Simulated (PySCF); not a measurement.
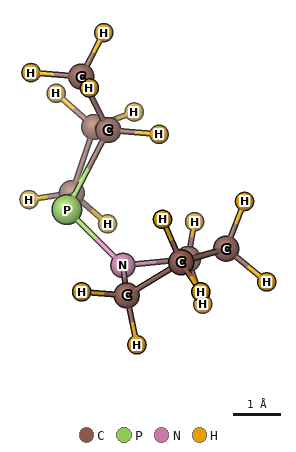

This is the input geometry for a relaxation of C8H16NP. The picture is a ball-and-stick view, seen from a free direction.

The start comes from GFN2-xTB. Its atoms were then displaced at random by about 0.01 Å.

All numbers below come from PBE0-D3(BJ)/def2-SVP geometry optimisation, gas phase in PySCF 2.14.0, density-fitted response routines.

```xyz
26

C     2.5048    1.2622    0.6384
C     1.5660    0.1024    0.3527
C     2.2494   -1.2074   -0.0526
C     1.4316   -1.5420   -1.2666
P     0.6079    0.1578   -1.3077
N    -1.0190   -0.2111   -0.9802
C    -1.4737   -0.9806    0.1692
C    -2.1227    0.0406    1.1274
C    -2.2400    1.3383    0.3349
C    -1.9857    0.8577   -1.1074
H     3.0814    1.1015    1.5307
H     3.1568    1.4635   -0.2013
H     1.8692    2.2007    0.7882
H     0.8782   -0.0326    1.2097
H     3.2999   -1.0334   -0.3331
H     2.2667   -1.9556    0.7426
H     0.6656   -2.3161   -1.0803
H     1.9472   -1.7969   -2.1564
H    -0.6764   -1.5464    0.6374
H    -2.2582   -1.6885   -0.1811
H    -3.1384   -0.3149    1.4320
H    -1.5269    0.1579    2.0189
H    -1.4452    2.0421    0.5867
H    -3.2063    1.8297    0.4205
H    -2.8876    0.4385   -1.5465
H    -1.6129    1.6572   -1.7729
```

What does the optimiser find from here?

After 9 geometry steps the energy has fallen by 0.285 eV. The atom that moves furthest after the best rigid fit is H16 (0.85 Å). By element the largest moves are H 0.85 Å, C 0.40 Å, P 0.18 Å, N 0.11 Å. Some distances before and after: C1–H13 1.143 → 1.102 Å, C4–H18 1.060 → 1.100 Å, C3–C4 1.502 → 1.538 Å, C1–H11 1.074 → 1.103 Å. Among the angles between lasting bonds that change: C4–P5–N6 102.6° → 107.2°, C3–C4–P5 93.1° → 88.5°, C1–C2–C3 115.3° → 119.6°. Cost: 5.3 min on 1 thread of Arm Neoverse V2, on a shared host.

The structure at the end:

```xyz
26

C     2.3703    1.2097    0.8301
C     1.6948   -0.0502    0.3381
C     2.5359   -1.1531   -0.3337
C     1.4155   -1.7035   -1.2327
P     0.6499    0.0013   -1.2385
N    -1.0031   -0.1865   -0.8699
C    -1.5581   -0.8979    0.2665
C    -2.2470    0.1802    1.1345
C    -2.3345    1.4201    0.2215
C    -1.9383    0.8852   -1.1592
H     3.0594    1.0046    1.6666
H     2.9518    1.6877    0.0256
H     1.6303    1.9445    1.1862
H     1.0976   -0.5087    1.1468
H     3.3344   -0.6981   -0.9444
H     3.0152   -1.8769    0.3451
H     0.7838   -2.4212   -0.6846
H     1.6979   -2.1447   -2.1995
H    -0.7823   -1.4575    0.8088
H    -2.3015   -1.6389   -0.0820
H    -3.2392   -0.1582    1.4685
H    -1.6605    0.3956    2.0400
H    -1.6058    2.1822    0.5395
H    -3.3282    1.8919    0.2293
H    -2.8263    0.4792   -1.6823
H    -1.4800    1.6378   -1.8171
```

After the run, drawn alike:

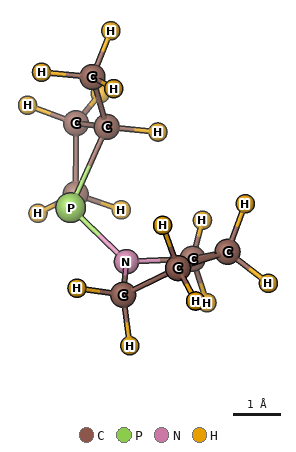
